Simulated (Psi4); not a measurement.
# C2HNa (SMILES C#[C][Na]) at SCAN/cc-pVDZ-DK (sfX2C, sweep point 1)

Aim: the vertical ionisation energy of C2HNa at SCAN/cc-pVDZ-DK (sfX2C, sweep point 1), from 2 runs. 

The results are computed with Psi4 1.11.

## Step 1: The system as given

C2HNa has 4 atoms, charge 0, and is taken as a singlet. SMILES: `C#[C][Na]`. The coordinates come from a PBE0-D4/def2-TZVP relaxation.

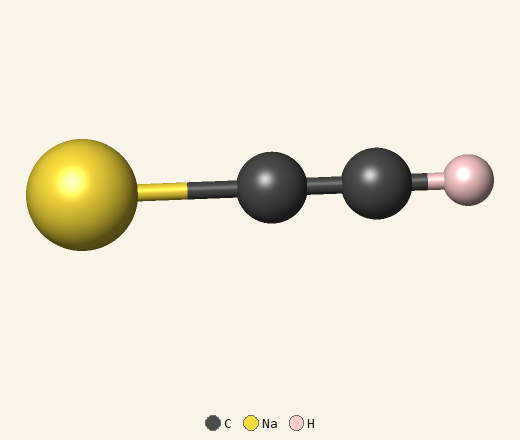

Viewed from a chosen angle; carbon dark grey, sodium yellow, hydrogen pink.

## Step 2: A single-point energy at SCAN/cc-pVDZ-DK (sfX2C, sweep point 1)

Contents of c2hna.inp:

```
memory 1600 mb

molecule m {
  C     -0.068600     0.869500    -0.131400
  C      0.043900    -0.335200     0.040400
  Na     0.247400    -2.516600     0.351600
  H     -0.167300     1.921800    -0.281000
  symmetry c1
}

set {
  basis                cc-pVDZ-DK
  puream               true
  scf_type             pk
  dft_radial_points    99
  dft_spherical_points 590
  relativistic         x2c
}

energy('scan')
print_variables()
```

Started as:

```sh
$ psi4 -n 1 c2hna.inp c2hna.out
```

c2hna.out:

```text
[...]
  Running in c1 symmetry.
[...]
  Nuclear repulsion =   47.193384111832209
[...]
  Multiplicity = 1
[...]
  Nalpha       = 12
  Nbeta        = 12
[...]
    Number of basis functions: 51
[...]
    WARNING: The X2C and Dirac Hamiltonians have substatially different eigenvalues!
             This is probably caused by the recontraction of the basis set.
[...]
   @RKS iter   1:  -238.91249091934932   -3.15053e-01   1.27586e-02 DIIS/ADIIS
[...]
   @RKS iter   8:  -239.21561897199723   -1.91343e-07   7.74318e-07 DIIS
[...]
    Orbital Energies [Eh]
    ---------------------
    Doubly Occupied:
       1A    -38.273025     2A     -9.961005     3A     -9.948119
       4A     -2.189000     5A     -1.097921     6A     -1.097921
       7A     -1.093082     8A     -0.616702     9A     -0.424715
      10A     -0.209067    11A     -0.172438    12A     -0.172438
[...]
  @RKS Final Energy:  -239.21561897199723
   => Energetics <=
    Nuclear Repulsion Energy =             47.1933841118322093
    One-Electron Energy =                -425.7262709629316078
    Two-Electron Energy =                 164.9551549541523912
    DFT Exchange-Correlation Energy =     -25.6378870750502017
    Empirical Dispersion Energy =           0.0000000000000000
    VV10 Nonlocal Energy =                  0.0000000000000000
    Total Energy =                       -239.2156189719972303
[...]
 Multipole Moments:
 ------------------------------------------------------------------------------------
     Multipole            Electronic (a.u.)      Nuclear  (a.u.)        Total (a.u.)
 ------------------------------------------------------------------------------------
 L = 1.  Multiply by 2.5417464519 to convert [e a0] to [Debye]
 Dipole X            :          0.6597059           -0.3884536            0.2712523
 Dipole Y            :         -7.0680275            4.1574887           -2.9105387
 Dipole Z            :          1.0080539           -0.5925617            0.4154922
 Magnitude           :                                                    2.9525324
[...]
```

It took 6.9 s on 1 thread of Intel Xeon 6975P-C (Granite Rapids), shared host; peak memory 1.1 GiB.

## Step 3: The doublet cation at the same level

Contents of input.dat:

```
memory 1.6 GB

molecule geom {
  1 2
  C     -0.068600     0.869500    -0.131400
  C      0.043900    -0.335200     0.040400
  Na     0.247400    -2.516600     0.351600
  H     -0.167300     1.921800    -0.281000
  symmetry c1
}

set {
  reference            uks
  puream               true
  scf_type             pk
  dft_radial_points    99
  dft_spherical_points 590
  maxiter              150
  relativistic         x2c
}

energy('scan/cc-pVDZ-DK')
```

Started as:

```sh
$ psi4 input.dat output.dat -n 1
```

output.dat:

```text
[...]
  Running in c1 symmetry.
[...]
  Nuclear repulsion =   47.193384111832209
[...]
  Multiplicity = 2
[...]
  Nalpha       = 12
  Nbeta        = 11
[...]
    Number of basis functions: 51
[...]
    WARNING: The X2C and Dirac Hamiltonians have substatially different eigenvalues!
             This is probably caused by the recontraction of the basis set.
[...]
   @UKS iter   1:  -238.82154348882668   -2.24105e-01   7.37159e-03 DIIS/ADIIS
[...]
   @UKS iter   9:  -238.91690284069807   -4.76145e-08   6.93189e-07 DIIS
[...]
   @S^2 Observed:                7.543274548E-01
[...]
    Orbital Energies [Eh]
    ---------------------
    Alpha Occupied:
       1A    -38.474279     2A    -10.309611     3A    -10.284295
       4A     -2.387501     5A     -1.296250     6A     -1.295997
       7A     -1.293340     8A     -0.983271     9A     -0.731801
      10A     -0.541978    11A     -0.505989    12A     -0.490322
    Alpha Virtual:
      13A     -0.238449    14A     -0.201517    15A     -0.173506
      16A     -0.103848    17A     -0.099650    18A     -0.095643
      19A     -0.068491    20A     -0.034672    21A     -0.012224
      22A     -0.009726    23A      0.013326    24A      0.063065
      25A      0.063115    26A      0.081149    27A      0.087578
[...]
  @UKS Final Energy:  -238.91690284069807
   => Energetics <=
    Nuclear Repulsion Energy =             47.1933841118322093
    One-Electron Energy =                -419.2493685279869737
    Two-Electron Energy =                 158.5383252684343347
    DFT Exchange-Correlation Energy =     -25.3992436929776098
    Empirical Dispersion Energy =           0.0000000000000000
    VV10 Nonlocal Energy =                  0.0000000000000000
    Total Energy =                       -238.9169028406980715
[...]
 Multipole Moments:
 ------------------------------------------------------------------------------------
     Multipole            Electronic (a.u.)      Nuclear  (a.u.)        Total (a.u.)
 ------------------------------------------------------------------------------------
 L = 1.  Multiply by 2.5417464519 to convert [e a0] to [Debye]
 Dipole X            :          0.4661127           -0.3884536            0.0776592
 Dipole Y            :         -4.9895195            4.1574887           -0.8320308
 Dipole Z            :          0.7111966           -0.5925617            0.1186349
 Magnitude           :                                                    0.8440263
[...]
```

Wall time 9.6 s (1 thread of Intel Xeon 6975P-C (Granite Rapids), shared host); peak memory 1.1 GiB.

## Step 4: Results

At SCAN/cc-pVDZ-DK (sfX2C, sweep point 1):

```
                                          quantity          value
                       singlet C2HNa: total energy  -239.21562 Eh
                      singlet C2HNa: dipole moment         7.50 D
                        singlet C2HNa: HOMO energy       -4.69 eV
                        singlet C2HNa: LUMO energy       -1.31 eV
                      singlet C2HNa: HOMO–LUMO gap        3.38 eV
                      doublet cation: total energy  -238.91690 Eh
doublet cation: HOMO energy (highest over α and β)      -13.06 eV
 doublet cation: LUMO energy (lowest over α and β)      -11.71 eV
                              doublet cation: ⟨S²⟩          0.754
vertical ionisation energy (to the doublet cation)       8.128 eV
```

The vertical ionisation energy comes to 8.13 eV (784 kJ/mol). The negative HOMO energy of the first species, 4.69 eV, lies 3.44 eV below that difference.
